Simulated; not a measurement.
## Single-point calculation, with input and output: CH$_{3}$OSi

- system: CH$_{3}$OSi, multiplicity 2
- method: r2SCAN/def2-SVP, UKS

The geometry was optimised with B3LYP/def2-SVP.

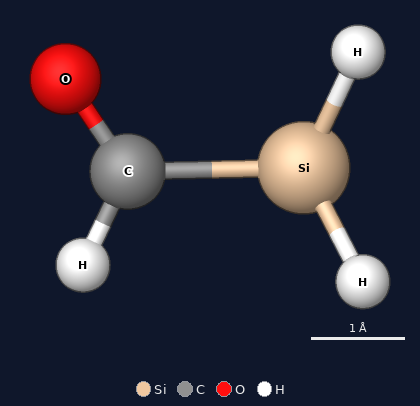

The structure (ball-and-stick view, seen on its broad side). Bond lengths as drawn: C–H 1.13 Å, C–O 1.21 Å, C–Si 1.91 Å and H–Si 1.49 Å.

### The input
```yaml
crystal:
  periodic: [false, false, false]
  atoms:
    - {symbol: Si, position_ang: [0.686244, -0.265275, -0.332042]}
    - {symbol: C, position_ang: [0.340982, -0.556146, 1.524978]}
    - {symbol: O, position_ang: [0.917610, 0.047613, 2.403521]}
    - {symbol: H, position_ang: [2.023064, 0.339943, -0.589976]}
    - {symbol: H, position_ang: [0.416784, -1.471502, -1.171291]}
    - {symbol: H, position_ang: [-0.459584, -1.308435, 1.774910]}
basis:
  gaussian: {orbitals: def2-SVP}
magnetization: {spin_polarized: true, initial_magnetization: 1}
hamiltonian: {xc: {name: r2SCAN}}
```

Command:
```bash
dft run input.yaml --threads 1 --pin off --max-ram 3480MiB --events-out events.jsonl --progress --plain --runs-dir runs
```

### Output
```
Functional definition: r2SCAN
  name "r2SCAN"
  parameter k0 = 0.174
  parameter k1 = 0.065
  parameter a1 = 4.9479
  exchange = r2scan_x(k0 = k0, k1 = k1, a1 = a1)
  correlation = r2scan_c
671 factors; their error is unknown
mean field evaluation 1: about -10994.0750 eV, gradient 3.5e1 eV
mean field evaluation 2: about -10903.0914 eV, gradient 1.2e2 eV
mean field evaluation 4: about -10999.8568 eV, gradient 1.7e1 eV
mean field evaluation 8: about -11001.0165 eV, gradient 2.0e-1 eV
mean field evaluation 16: about -11000.9701 eV, gradient 9.7e-4 eV
mean field -11000.97010397 eV, -404.2781945954 hartree, gradient 3.7e-5 eV, S^2 0.766071; 0 other end points of the search recorded, 0 dependent functions left out
reference -11000.97011269 eV, -404.2781949160 hartree; 16, 15 occupied and 45, 46 virtual orbitals, 671 factors
Total energy: -11000.97011269 eV, -404.2781949160 hartree
```

### Summary

```json
{"quantity": "outcome", "value": "converged"}
{"quantity": "total energy", "value": "−404.278195 hartree"}
{"quantity": "basis functions", "value": "61"}
{"quantity": "⟨S²⟩", "value": "0.766"}
{"quantity": "SCF solution under orbital rotations", "value": "stable"}
{"quantity": "hardware", "value": "1 thread of Arm Neoverse V1, 112 GiB of memory available, shared host"}
{"quantity": "wall time", "value": "5.4 s"}
{"quantity": "peak memory", "value": "0.13 GiB"}
```
